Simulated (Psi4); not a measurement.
**C4H8O (ethyl vinyl ether): PBE0/cc-pVDZ**

What is the energy change on altering one bond length of C4H8O (ethyl vinyl ether) at PBE0/cc-pVDZ? 

Program for the calculation: Psi4 1.11.

## 1. The molecule

C4H8O: 13 atoms, total charge 0, spin state singlet. SMILES: `C=COCC`. The shape is that of a PBE0-D4/def2-TZVP optimisation. This is one conformer, not always the lowest.

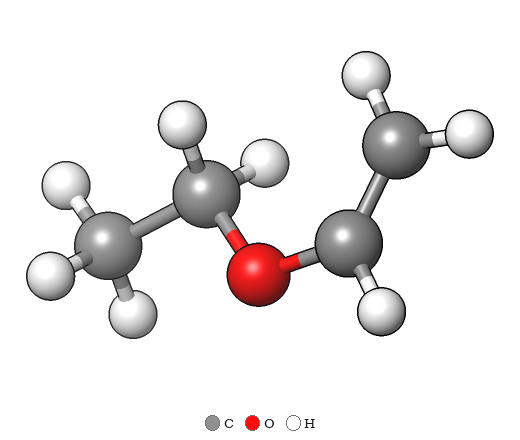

The structure, seen from a chosen angle (carbon grey, oxygen red, hydrogen white).

## 2. The energy at PBE0/cc-pVDZ

File c4h8o.dat:

```
memory 1600 MB

molecule m {
  0 1
  C     -2.80416460    -0.03155843     3.11578043
  C     -1.53256789    -1.89067099     1.99914127
  O      0.15061117    -1.72475303     0.10658055
  C      0.65951442     0.72300922    -0.84225093
  C      2.58004308     0.48584859    -2.92813063
  H     -4.09711521    -0.50039948     4.62586058
  H     -2.61840452     1.93621339     2.59894034
  H     -1.76651598    -3.84653753     2.56870472
  H     -1.10284417     1.56752782    -1.53672528
  H      1.36627199     1.92015072     0.69655305
  H      4.32841769    -0.34903242    -2.22061717
  H      1.86100229    -0.70335606    -4.45238372
  H      3.01430214     2.34798471    -3.70367423
  units bohr
  symmetry c1
  no_reorient
  no_com
}

set {
  basis cc-pVDZ
  reference rks
  puream true
  e_convergence 1e-09
  d_convergence 1e-08
  scf_type pk
  dft_radial_points 99
  dft_spherical_points 590
}

result = energy("pbe0")
```

Command:

```sh
$ psi4 c4h8o.dat c4h8o.out -n 1
```

c4h8o.out:

```text
[...]
  Running in c1 symmetry.
[...]
  Nuclear repulsion =  177.646947632675449
[...]
  Multiplicity = 1
[...]
  Nalpha       = 20
  Nbeta        = 20
[...]
    Number of basis functions: 110
[...]
   @RKS iter   1:  -231.84974854935493   -2.93780e-01   6.92541e-03 ADIIS/DIIS
[...]
   @RKS iter  12:  -232.16735023565636   -5.08749e-12   3.19153e-09 DIIS
[...]
    Orbital Energies [Eh]
    ---------------------
    Doubly Occupied:
       1A    -19.245717     2A    -10.283719     3A    -10.281350
       4A    -10.228520     5A    -10.210602     6A     -1.100325
       7A     -0.806652     8A     -0.754992     9A     -0.665199
      10A     -0.580195    11A     -0.521413    12A     -0.498152
      13A     -0.483956    14A     -0.411864    15A     -0.403016
      16A     -0.401751    17A     -0.379390    18A     -0.343714
      19A     -0.340362    20A     -0.238202
[...]
  @RKS Final Energy:  -232.16735023565636
   => Energetics <=
    Nuclear Repulsion Energy =            177.6469476326754489
    One-Electron Energy =                -665.3680898412252418
    Two-Electron Energy =                 280.6255028965313727
    DFT Exchange-Correlation Energy =     -25.0717109236379621
    Empirical Dispersion Energy =           0.0000000000000000
    VV10 Nonlocal Energy =                  0.0000000000000000
    Total Energy =                       -232.1673502356563858
[...]
 Multipole Moments:
 ------------------------------------------------------------------------------------
     Multipole            Electronic (a.u.)      Nuclear  (a.u.)        Total (a.u.)
 ------------------------------------------------------------------------------------
 L = 1.  Multiply by 2.5417464519 to convert [e a0] to [Debye]
 Dipole X            :          4.5080915           -4.3930463            0.1150452
 Dipole Y            :         16.0125547          -15.7057028            0.3068520
 Dipole Z            :         -7.6714498            7.4965435           -0.1749062
 Magnitude           :                                                    0.3714643
[...]
```

Wall time 26 s (1 thread of AMD EPYC 9R45 (Zen 5), shared host); peak memory 0.6 GiB.

## 3. The distorted shape, same level

File input.inp:

```
memory 1600 mb

molecule molecule1 {
  0 1
  C     -1.498648    -0.172932     1.689835
  C     -0.825748    -1.156732     1.098935
  O      0.064952    -1.068932     0.097435
  C      0.334252     0.226368    -0.404665
  C      1.350552     0.100868    -1.508465
  H     -2.182848    -0.421032     2.488935
  H     -1.385600     1.024600     1.375300
  H     -0.949548    -2.191732     1.400335
  H     -0.598348     0.673268    -0.772165
  H      0.708252     0.859868     0.409635
  H      2.275752    -0.340932    -1.134065
  H      0.970052    -0.528432    -2.315065
  H      1.580352     1.086268    -1.918865
  symmetry c1
  no_reorient
  no_com
}

set globals {
  basis cc-pVDZ
  puream true
  e_convergence 1e-09
  d_convergence 1e-08
  scf_type pk
  dft_radial_points 99
  dft_spherical_points 590
}

energy_value, wavefunction = energy('pbe0', return_wfn=True)
oeprop(wavefunction, 'WIBERG_LOWDIN_INDICES', 'QUADRUPOLE', 'DIPOLE')
```

Command:

```sh
$ psi4 -n 1 input.inp input.out
```

input.out:

```text
[...]
  Running in c1 symmetry.
[...]
  Nuclear repulsion =  177.102022109636152
[...]
  Multiplicity = 1
[...]
  Nalpha       = 20
  Nbeta        = 20
[...]
    Number of basis functions: 110
[...]
   @RKS iter   1:  -231.84023689997346   -3.29996e-01   6.85470e-03 ADIIS/DIIS
[...]
   @RKS iter  11:  -232.15555296482705   -1.38130e-11   8.16541e-09 DIIS
[...]
    Orbital Energies [Eh]
    ---------------------
    Doubly Occupied:
       1A    -19.245948     2A    -10.283169     3A    -10.282935
       4A    -10.228159     5A    -10.225929     6A     -1.100510
       7A     -0.806353     8A     -0.752488     9A     -0.663493
      10A     -0.577196    11A     -0.514854    12A     -0.497816
      13A     -0.480508    14A     -0.407110    15A     -0.403001
      16A     -0.401273    17A     -0.371819    18A     -0.341558
      19A     -0.340302    20A     -0.238861
[...]
  @RKS Final Energy:  -232.15555296482705
   => Energetics <=
    Nuclear Repulsion Energy =            177.1020221096361524
    One-Electron Energy =                -664.3136478177648314
    Two-Electron Energy =                 280.0885926501037488
    DFT Exchange-Correlation Energy =     -25.0325199068020794
    Empirical Dispersion Energy =           0.0000000000000000
    VV10 Nonlocal Energy =                  0.0000000000000000
    Total Energy =                       -232.1555529648269953
[...]
 Multipole Moments:
 ------------------------------------------------------------------------------------
     Multipole            Electronic (a.u.)      Nuclear  (a.u.)        Total (a.u.)
 ------------------------------------------------------------------------------------
 L = 1.  Multiply by 2.5417464519 to convert [e a0] to [Debye]
 Dipole X            :          5.5906360           -5.4799639            0.1106721
 Dipole Y            :         27.5036536          -27.2198948            0.2837588
 Dipole Z            :        -10.6871847           10.5207951           -0.1663896
 Magnitude           :                                                    0.3470632
 L = 2.  Multiply by 1.3450342976 to convert [e a0^2] to [Debye ang]
 Quadrupole XX       :       -189.1965028          165.2632742          -23.9332287
 Quadrupole XY       :        -35.7805384           36.4848178            0.7042794
[...]
```

Run time: 24 s. Hardware: 1 thread of AMD EPYC 9R45 (Zen 5), shared host; peak memory 0.6 GiB.

## 4. Results

Level: PBE0/cc-pVDZ.

| quantity | value |
| --- | --- |
| first shape: total energy | -232.16735 Eh |
| first shape: dipole moment | 0.94 D |
| first shape: HOMO energy | -6.48 eV |
| first shape: LUMO energy | 1.31 eV |
| first shape: HOMO–LUMO gap | 7.79 eV |
| distorted shape: total energy | -232.15555 Eh |
| distorted shape: dipole moment | 0.88 D |
| distorted shape: HOMO energy | -6.50 eV |
| distorted shape: LUMO energy | 1.31 eV |
| distorted shape: HOMO–LUMO gap | 7.81 eV |
| energy change with the C1–H7 bond stretched from 1.081 to 1.243 Å | 0.321 eV |

**Reading.** With the C1–H7 bond stretched from 1.081 to 1.243 Å the energy rises by 0.32 eV (31.0 kJ/mol). The first shape isn't relaxed at this level, so the change isn't measured from a minimum.
